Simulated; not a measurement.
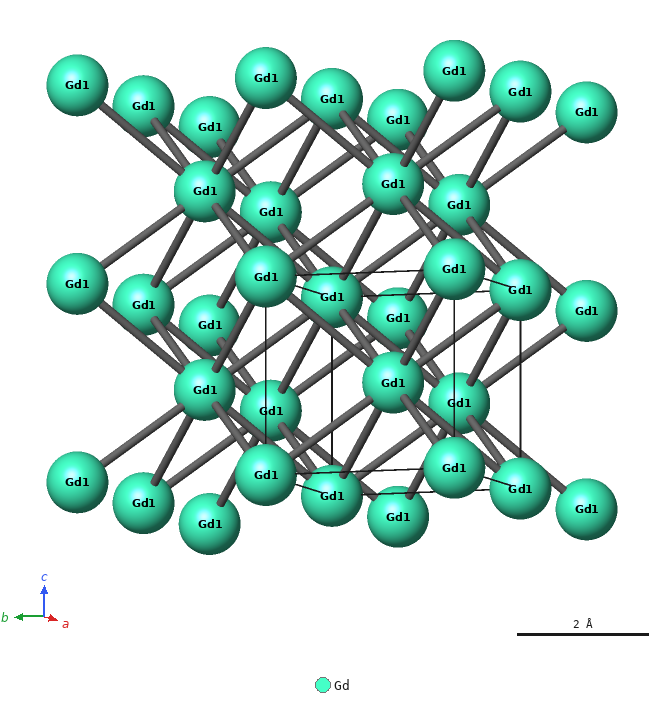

Figure 1. The input geometry (ball-and-stick view of the cell 2 times as large as that of the calculation, set on its symmetry axes, repeated 2 × 2 × 2, seen at an oblique angle; atoms are numbered from 1 in the order of the input). An atom can appear more than once, as a periodic image. Near neighbours in the periodic cell (some may lie outside the picture): Gd has 8 Gd at 2.65 Å.

# Geometry relaxation, with input and output: Gd (part 1 of 2)

- system: Gd (Im-3m, 1 atom in the cell)
- method: DFT, PBE, PAW with the program's default frozen-core files, scalar-relativistic, spin-polarised

The structure was built on a prototype by a generator; it need not be a known phase. Its volume is 0.43 times that of the source entry. It belongs to a series of runs on one base structure; here: bcc relaxed under pressure, PAW files. Figures and captions count atoms from 1; the log counts them from 0 in places.

The input:
```yaml
crystal:
  lattice:
    - [-1.5285156587, 1.5285156587, 1.5285156587]
    - [1.5285156587, -1.5285156587, 1.5285156587]
    - [1.5285156587, 1.5285156587, -1.5285156587]
  atoms:
    - { symbol: Gd, position: [0.0, 0.0, 0.0], spin: 7.0 }
magnetization:
  spin_polarized: true
kpoints:
  mp_grid: { grid: [18, 18, 18] }
scf:
  occupations: { method: fermi_dirac, width: 0.08 }
hamiltonian:
  xc: pbe
  pseudopotentials: { kind: paw }
output:
  forces: true
  stress: true
  eigenvalues: true
  write_density: true
  write_potential: true
  elf: true
  volumetric_format: npy
relax:
  f_tol: 0.005
  max_steps: 40
  cell: { p_target: 100.0, stress_tol: 0.05 }
```

Run as:
```bash
dft run input.yaml --threads 2 --pin off --max-ram 7168MiB --backend cpu --events-out ev --progress --plain --runs-dir out
```

The program's output:
```
Engine: dft, aarch64-unknown-linux-gnu
Pseudopotentials: kind: paw
Pseudopotential: Gd, paw, valence charge 18, recommended cutoff 420 eV (normal), Gd.paw
Functional definition: PBE
  parameter kappa = 0.804
  parameter beta = 0.06672455060314922
  exchange = pbe_x(kappa = kappa, mu = beta*pi^2/3)
  correlation = pbe_c(beta = beta)
Crystal: 1 atoms, lattice volume = 14.285 Å³
Basis set: ecut = 420 eV, 321 PW (Γ), exchange–correlation on 36×36×36 points (8 copies of the dense FFT grid, shifted against one another)
Bands: 17, of which v1, the nominal top of the filled ones, is band 9 counted from 1 (8 counted from 0)
Symmetry: 48 space group operations
Space group: Im-3m (ITA 229), of the structure as read, at distance tolerance 2.4e-5 Å
Magnetic group: BNS 229.140 (UNI 1642), of the structure as read, at distance tolerance 2.4e-5 Å
k-points: 195 of 5832
Non-local potential: Gd, projectors of the file, l = 0: 3, l = 1: 2, l = 2: 2, l = 3: 3
PAW form: soft (Blöchl's): semilocal exchange-correlation on the pseudo side does not see the compensation charge
PAW one-centre angular grid: Gd, 590 points (default); XC on 64 Gauss nodes
Initial density: superposition of atomic densities (chi_scale 0.1, normalization cell)
Starting moments: Σ|m| = 7 μB on 1 of 1 site
Initial wavefunctions: pseudopotential atomic-orbital guess
Functional: x = pbe(κ = 0.804, μ = 0.2195149727645171), c = pbe(β = 0.06672455060314922)
SCF iter   1: F=—  HF=-9329.532073 eV  |F-HF|=—  |Δ(HF+E_count)|=         —  Δρ=8.11e-2 (↑8.11e-2 ↓6.71e-2)  dr2=2.40e0  dr2_m=2.41e-2  M=6.756 μB ∫|m|=6.756 μB  β_m=0.30  ethr=3.10e-3  ⟨swp⟩=5.4  Hψ=32798  notcnv=0
Mixer restart at iter 1: flushing history
preconditioner: auto → none  [metal: Δε(μ)=0.009 eV  Ē_g=16.119 eV  σ=0.080 eV  W_gap=0.03  n_scr=0 (ndim 8)  ℏωp=40.2 eV  f_vac=0.000  D(μ)=1.33/eV (n_scr^D=12)]
SCF iter   2: F=—  HF=-9328.865512 eV  |F-HF|=—  |Δ(HF+E_count)|=   6.67e-1  Δρ=3.33e-2 (↑5.66e-3 ↓3.33e-2)  dr2=1.46e-1  dr2_m=2.96e-2  M=6.855 μB ∫|m|=6.855 μB  β_m=0.33  ethr=3.10e-3  ⟨swp⟩=3.5  Hψ=18953  notcnv=0  defer=372
SCF iter   3: F=—  HF=-9328.785937 eV  |F-HF|=—  |Δ(HF+E_count)|=   7.96e-2  Δρ=2.06e-2 (↑3.81e-3 ↓2.06e-2)  dr2=3.82e-2  dr2_m=1.61e-2  M=6.830 μB ∫|m|=6.830 μB  β_m=0.58  ethr=8.12e-4  ⟨swp⟩=2.6  Hψ=11764  notcnv=0  defer=372
SCF iter   4: F=—  HF=-9328.751797 eV  |F-HF|=—  |Δ(HF+E_count)|=   3.41e-2  Δρ=3.59e-3 (↑3.59e-3 ↓3.16e-3)  dr2=1.22e-4  dr2_m=1.45e-3  M=6.770 μB ∫|m|=6.770 μB  β_m=0.79  ethr=2.12e-4  ⟨swp⟩=3.0  Hψ=14334  notcnv=0  defer=372
SCF iter   5: F=—  HF=-9328.754049 eV  |F-HF|=—  |Δ(HF+E_count)|=   2.25e-3  Δρ=9.63e-4 (↑9.63e-4 ↓8.86e-4)  dr2=2.26e-5  dr2_m=1.03e-4  M=6.734 μB ∫|m|=6.734 μB  β_m=0.89  ethr=6.80e-7  ⟨swp⟩=3.1  Hψ=15500  notcnv=0  defer=372
SCF iter   6: F=—  HF=-9328.754458 eV  |F-HF|=—  |Δ(HF+E_count)|=   4.09e-4  Δρ=4.42e-4 (↑3.59e-4 ↓4.42e-4)  dr2=2.12e-6  dr2_m=2.01e-5  M=6.719 μB ∫|m|=6.719 μB  β_m=0.95  ethr=1.26e-7  ⟨swp⟩=2.3  Hψ=11142  notcnv=0  defer=372
SCF iter   7: F=—  HF=-9328.754568 eV  |F-HF|=—  |Δ(HF+E_count)|=   1.10e-4  Δρ=1.23e-4 (↑5.89e-5 ↓1.23e-4)  dr2=3.82e-7  dr2_m=9.99e-7  M=6.711 μB ∫|m|=6.711 μB  β_m=0.97  ethr=1.18e-8  ⟨swp⟩=3.3  Hψ=12671  notcnv=0  defer=372
SCF iter   8: F=—  HF=-9328.754578 eV  |F-HF|=—  |Δ(HF+E_count)|=   1.05e-5  Δρ=6.94e-5 (↑9.66e-6 ↓6.94e-5)  dr2=6.05e-7  dr2_m=1.26e-7  M=6.710 μB ∫|m|=6.710 μB  β_m=0.99  ethr=2.12e-9  ⟨swp⟩=2.1  Hψ=10268  notcnv=0  defer=372
SCF iter   9: F=—  HF=-9328.754581 eV  |F-HF|=—  |Δ(HF+E_count)|=   2.76e-6  Δρ=1.14e-5 (↑1.14e-5 ↓3.05e-6)  dr2=8.97e-9  dr2_m=6.17e-9  M=6.709 μB ∫|m|=6.709 μB  β_m=0.99  ethr=2.12e-9  ⟨swp⟩=2.7  Hψ=11456  notcnv=0  defer=372
SCF iter  10: F=-9328.754581 eV  HF=-9328.754581 eV  |F-HF|=2.66e-8  |Δ(HF+E_count)|=   8.73e-9  Δρ=1.35e-5 (↑3.84e-6 ↓1.35e-5)  dr2=2.55e-8  dr2_m=4.03e-9  M=6.709 μB ∫|m|=6.709 μB  ethr=4.98e-11  ⟨swp⟩=10.3  Hψ=48228  notcnv=0
SCF 1 converged in 10 iterations: F = -9328.754581 eV  dr2 = 2.55e-8
  greatest PAW one-centre occupation: 1.000 electrons in one spin orbital (limit 2), on the Gd atom at site 0 (counted from 0), in its partial waves of l = 0
relax step   1: F+E_penalty+E_count = -9328.75458083 eV  Δ(F+E_penalty+E_count) = +0.000e0 eV  max|allowed force component| = 0.000e0 eV/Å  Δτ_max = 0.0000 Å  P = +104.469 GPa  Ω = 14.285 Å³  (10 SCF iters, dr2 threshold 1.00e-7 eV, accepted)
Crystal: 1 atoms, lattice volume = 14.774 Å³
Initial density: handed on by an earlier stage of this run
Starting moments: Σ|m| = 7 μB on 1 of 1 site; this step starts from the density that it was given
Initial wavefunctions: those handed on with the density
iter 1 solved again at ethr=8.09e-5 eV; its pass at ethr=3.10e-3 eV (dr2=1.46e-2 eV) is discarded
SCF iter   1: F=—  HF=-9329.056523 eV  |F-HF|=—  |Δ(HF+E_count)|=         —  Δρ=1.19e-2 (↑3.69e-3 ↓1.19e-2)  dr2=1.55e-2  dr2_m=6.20e-3  M=6.713 μB ∫|m|=6.713 μB  β_m=0.30  ethr=8.09e-5  ⟨swp⟩=1.8  Hψ=39493  notcnv=0
preconditioner: auto → none  [metal: Δε(μ)=0.013 eV  Ē_g=14.912 eV  σ=0.080 eV  W_gap=0.04  n_scr=0 (ndim 8)  ℏωp=38.6 eV  f_vac=0.000  D(μ)=1.38/eV (n_scr^D=18)]
SCF iter   2: F=—  HF=-9329.052241 eV  |F-HF|=—  |Δ(HF+E_count)|=   4.28e-3  Δρ=6.68e-3 (↑4.60e-3 ↓6.68e-3)  dr2=7.05e-4  dr2_m=4.26e-3  M=6.716 μB ∫|m|=6.716 μB  β_m=0.36  ethr=8.09e-5  ⟨swp⟩=2.8  Hψ=13201  notcnv=0
SCF iter   3: F=—  HF=-9329.054045 eV  |F-HF|=—  |Δ(HF+E_count)|=   1.80e-3  Δρ=3.45e-3 (↑3.03e-3 ↓3.45e-3)  dr2=3.71e-5  dr2_m=1.41e-3  M=6.727 μB ∫|m|=6.727 μB  β_m=0.54  ethr=3.92e-6  ⟨swp⟩=2.4  Hψ=11847  notcnv=0
SCF iter   4: F=—  HF=-9329.056336 eV  |F-HF|=—  |Δ(HF+E_count)|=   2.29e-3  Δρ=1.01e-3 (↑8.18e-4 ↓1.01e-3)  dr2=5.89e-5  dr2_m=8.87e-5  M=6.747 μB ∫|m|=6.747 μB  β_m=0.77  ethr=2.06e-7  ⟨swp⟩=3.2  Hψ=14081  notcnv=0
SCF iter   5: F=—  HF=-9329.057391 eV  |F-HF|=—  |Δ(HF+E_count)|=   1.06e-3  Δρ=5.59e-4 (↑3.02e-4 ↓5.59e-4)  dr2=1.17e-5  dr2_m=2.22e-5  M=6.766 μB ∫|m|=6.766 μB  β_m=0.88  ethr=2.06e-7  ⟨swp⟩=2.8  Hψ=11664  notcnv=0
SCF iter   6: F=—  HF=-9329.057658 eV  |F-HF|=—  |Δ(HF+E_count)|=   2.66e-4  Δρ=1.04e-4 (↑1.04e-4 ↓5.02e-5)  dr2=4.46e-7  dr2_m=7.65e-7  M=6.778 μB ∫|m|=6.778 μB  β_m=0.94  ethr=6.51e-8  ⟨swp⟩=3.2  Hψ=12714  notcnv=0
SCF iter   7: F=—  HF=-9329.057659 eV  |F-HF|=—  |Δ(HF+E_count)|=   1.44e-6  Δρ=2.88e-5 (↑2.52e-5 ↓2.88e-5)  dr2=4.14e-9  dr2_m=9.71e-8  M=6.778 μB ∫|m|=6.778 μB  β_m=0.97  ethr=2.48e-9  ⟨swp⟩=2.3  Hψ=10247  notcnv=0
SCF iter   8: F=—  HF=-9329.057660 eV  |F-HF|=—  |Δ(HF+E_count)|=   2.84e-7  Δρ=9.20e-6 (↑1.73e-6 ↓9.20e-6)  dr2=1.19e-8  dr2_m=2.54e-9  M=6.778 μB ∫|m|=6.778 μB  β_m=0.99  ethr=2.30e-11  ⟨swp⟩=3.2  Hψ=13219  notcnv=0
SCF iter   9: F=-9329.057660 eV  HF=-9329.057660 eV  |F-HF|=6.29e-10  |Δ(HF+E_count)|=   4.57e-8  Δρ=2.14e-6 (↑4.85e-7 ↓2.14e-6)  dr2=5.45e-10  dr2_m=1.34e-10  M=6.778 μB ∫|m|=6.778 μB  ethr=2.30e-11  ⟨swp⟩=6.6  Hψ=40863  notcnv=0
SCF 2 converged in 9 iterations: F = -9329.057660 eV  dr2 = 5.45e-10
relax step   2: F+E_penalty+E_count = -9329.05765958 eV  Δ(F+E_penalty+E_count) = -3.031e-1 eV  max|allowed force component| = 0.000e0 eV/Å  Δτ_max = 0.0000 Å  P = +94.292 GPa  Ω = 14.774 Å³  energy of the carried Pulay correction = -2.856e-4 eV  (9 SCF iters, dr2 threshold 1.00e-7 eV, rejected (line search))
Crystal: 1 atoms, lattice volume = 14.496 Å³
iter 1 solved again at ethr=2.45e-5 eV; its pass at ethr=3.10e-3 eV (dr2=4.42e-3 eV) is discarded
SCF iter   1: F=—  HF=-9328.888567 eV  |F-HF|=—  |Δ(HF+E_count)|=         —  Δρ=6.64e-3 (↑2.07e-3 ↓6.64e-3)  dr2=4.70e-3  dr2_m=1.90e-3  M=6.774 μB ∫|m|=6.774 μB  β_m=0.65  ethr=2.45e-5  ⟨swp⟩=1.8  Hψ=37809  notcnv=0
preconditioner: auto → none  [metal: Δε(μ)=0.003 eV  Ē_g=15.017 eV  σ=0.080 eV  W_gap=0.01  n_scr=0 (ndim 8)  ℏωp=39.0 eV  f_vac=0.000  D(μ)=1.38/eV (n_scr^D=18)]
SCF iter   2: F=—  HF=-9328.888762 eV  |F-HF|=—  |Δ(HF+E_count)|=   1.95e-4  Δρ=4.80e-3 (↑4.80e-3 ↓8.65e-4)  dr2=2.51e-3  dr2_m=8.41e-4  M=6.770 μB ∫|m|=6.770 μB  β_m=0.36  ethr=2.45e-5  ⟨swp⟩=2.5  Hψ=14092  notcnv=0
SCF iter   3: F=—  HF=-9328.887865 eV  |F-HF|=—  |Δ(HF+E_count)|=   8.97e-4  Δρ=2.04e-3 (↑1.69e-3 ↓2.04e-3)  dr2=2.09e-5  dr2_m=4.59e-4  M=6.766 μB ∫|m|=6.766 μB  β_m=0.54  ethr=1.39e-5  ⟨swp⟩=2.3  Hψ=13344  notcnv=0  defer=1
SCF iter   4: F=—  HF=-9328.888562 eV  |F-HF|=—  |Δ(HF+E_count)|=   6.97e-4  Δρ=6.09e-4 (↑4.90e-4 ↓6.09e-4)  dr2=3.74e-5  dr2_m=2.63e-5  M=6.754 μB ∫|m|=6.754 μB  β_m=0.77  ethr=1.16e-7  ⟨swp⟩=2.9  Hψ=13228  notcnv=0  defer=1
SCF iter   5: F=—  HF=-9328.888883 eV  |F-HF|=—  |Δ(HF+E_count)|=   3.21e-4  Δρ=2.69e-4 (↑2.46e-4 ↓2.69e-4)  dr2=7.63e-7  dr2_m=8.26e-6  M=6.746 μB ∫|m|=6.746 μB  β_m=0.88  ethr=1.16e-7  ⟨swp⟩=2.6  Hψ=11523  notcnv=0  defer=1
SCF iter   6: F=—  HF=-9328.888966 eV  |F-HF|=—  |Δ(HF+E_count)|=   8.33e-5  Δρ=1.16e-4 (↑4.55e-5 ↓1.16e-4)  dr2=9.31e-7  dr2_m=6.53e-7  M=6.740 μB ∫|m|=6.740 μB  β_m=0.94  ethr=4.24e-9  ⟨swp⟩=3.3  Hψ=12884  notcnv=0  defer=1
SCF iter   7: F=—  HF=-9328.888976 eV  |F-HF|=—  |Δ(HF+E_count)|=   1.03e-5  Δρ=3.94e-5 (↑3.49e-6 ↓3.94e-5)  dr2=1.45e-7  dr2_m=5.20e-8  M=6.739 μB ∫|m|=6.739 μB  β_m=0.97  ethr=4.24e-9  ⟨swp⟩=2.6  Hψ=11298  notcnv=0  defer=1
SCF iter   8: F=—  HF=-9328.888977 eV  |F-HF|=—  |Δ(HF+E_count)|=   8.44e-7  Δρ=8.06e-6 (↑2.42e-6 ↓8.06e-6)  dr2=5.95e-9  dr2_m=2.33e-9  M=6.738 μB ∫|m|=6.738 μB  β_m=0.98  ethr=8.05e-10  ⟨swp⟩=2.5  Hψ=11492  notcnv=0  defer=1
SCF iter   9: F=—  HF=-9328.888977 eV  |F-HF|=—  |Δ(HF+E_count)|=   3.02e-8  Δρ=1.59e-6 (↑5.90e-7 ↓1.59e-6)  dr2=5.17e-10  dr2_m=3.43e-11  M=6.738 μB ∫|m|=6.738 μB  β_m=0.98  ethr=3.30e-11  ⟨swp⟩=2.6  Hψ=11586  notcnv=0  defer=1
SCF iter  10: F=—  HF=-9328.888977 eV  |F-HF|=—  |Δ(HF+E_count)|=   1.15e-9  Δρ=7.62e-8 (↑2.26e-8 ↓7.62e-8)  dr2=5.94e-13  dr2_m=1.87e-13  M=6.738 μB ∫|m|=6.738 μB  β_m=0.99  ethr=2.87e-12  ⟨swp⟩=2.3  Hψ=10773  notcnv=0  defer=1
SCF iter  11: F=-9328.888977 eV  HF=-9328.888977 eV  |F-HF|=1.82e-12  |Δ(HF+E_count)|=  1.82e-12  Δρ=2.69e-8 (↑1.32e-8 ↓2.69e-8)  dr2=1.59e-13  dr2_m=8.86e-15  M=6.738 μB ∫|m|=6.738 μB  ethr=1.00e-12  ⟨swp⟩=5.2  Hψ=29387  notcnv=0
SCF 3 converged in 11 iterations: F = -9328.888977 eV  dr2 = 1.59e-13
relax step   3: F+E_penalty+E_count = -9328.88897723 eV  Δ(F+E_penalty+E_count) = -1.344e-1 eV  max|allowed force component| = 0.000e0 eV/Å  Δτ_max = 0.0000 Å  P = +99.928 GPa  Ω = 14.496 Å³  energy of the carried Pulay correction = -1.243e-4 eV  (11 SCF iters, accepted)
Crystal: 1 atoms, lattice volume = 14.492 Å³
iter 1 solved again at ethr=3.93e-9 eV; its pass at ethr=3.10e-3 eV (dr2=7.08e-7 eV) is discarded
SCF iter   1: F=—  HF=-9328.886808 eV  |F-HF|=—  |Δ(HF+E_count)|=         —  Δρ=8.43e-5 (↑2.64e-5 ↓8.43e-5)  dr2=7.69e-7  dr2_m=3.03e-7  M=6.738 μB ∫|m|=6.738 μB  β_m=0.65  ethr=3.93e-9  ⟨swp⟩=2.4  Hψ=36568  notcnv=0
preconditioner: auto → none  [metal: Δε(μ)=0.015 eV  Ē_g=15.015 eV  σ=0.080 eV  W_gap=0.05  n_scr=0 (ndim 8)  ℏωp=39.0 eV  f_vac=0.000  D(μ)=1.34/eV (n_scr^D=12)]
SCF iter   2: F=—  HF=-9328.886808 eV  |F-HF|=—  |Δ(HF+E_count)|=   2.16e-8  Δρ=6.07e-5 (↑6.07e-5 ↓1.08e-5)  dr2=4.00e-7  dr2_m=1.35e-7  M=6.738 μB ∫|m|=6.738 μB  β_m=0.36  ethr=3.93e-9  ⟨swp⟩=2.0  Hψ=10248  notcnv=0
SCF iter   3: F=—  HF=-9328.886808 eV  |F-HF|=—  |Δ(HF+E_count)|=   1.41e-7  Δρ=2.50e-5 (↑2.12e-5 ↓2.50e-5)  dr2=2.58e-9  dr2_m=7.05e-8  M=6.738 μB ∫|m|=6.738 μB  β_m=0.54  ethr=2.22e-9  ⟨swp⟩=2.1  Hψ=10064  notcnv=0
SCF iter   4: F=—  HF=-9328.886808 eV  |F-HF|=—  |Δ(HF+E_count)|=   1.15e-7  Δρ=7.25e-6 (↑6.06e-6 ↓7.25e-6)  dr2=4.28e-9  dr2_m=4.18e-9  M=6.738 μB ∫|m|=6.738 μB  β_m=0.77  ethr=1.43e-11  ⟨swp⟩=3.0  Hψ=12438  notcnv=0
SCF iter   5: F=—  HF=-9328.886808 eV  |F-HF|=—  |Δ(HF+E_count)|=   6.21e-8  Δρ=3.35e-6 (↑3.35e-6 ↓2.14e-6)  dr2=2.75e-10  dr2_m=9.35e-10  M=6.738 μB ∫|m|=6.738 μB  β_m=0.88  ethr=1.43e-11  ⟨swp⟩=3.0  Hψ=11914  notcnv=0
SCF iter   6: F=-9328.886808 eV  HF=-9328.886808 eV  |F-HF|=2.23e-9  |Δ(HF+E_count)|=   6.81e-9  Δρ=4.84e-6 (↑1.16e-6 ↓4.84e-6)  dr2=2.62e-9  dr2_m=6.75e-10  M=6.738 μB ∫|m|=6.738 μB  ethr=1.53e-12  ⟨swp⟩=5.5  Hψ=33405  notcnv=0
SCF 4 converged in 6 iterations: F = -9328.886808 eV  dr2 = 2.62e-9
```

The run behind this took 21 s of wall time on 2 threads of Arm Neoverse V2, with a peak memory of 0.38 GiB. The host was shared with other jobs. The program was a development build.
